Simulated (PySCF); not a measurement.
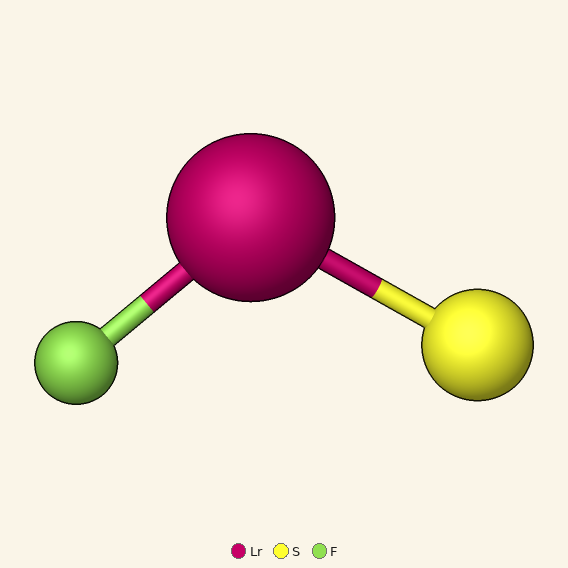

Ball-and-stick drawing of a structure.

The species is neutral and a spin singlet. The geometry was computed by an optimisation with PBE0/RSC97/def2-SVP with core potentials.

> Count the atoms of each element.

LrSF, 3 atoms: 1 lawrencium, 1 sulfur and 1 fluorine.

> How many bonds of each kind are drawn?

1 Lr–S, 1 F–Lr. Sticks follow a distance rule.

> What is the point group of this geometry?

Cs.

The search tried a few shapes and spins; others may lie lower.

The calculation behind this (3 atoms in its input) needed 46 s of wall time on 4 threads (processor not recorded).
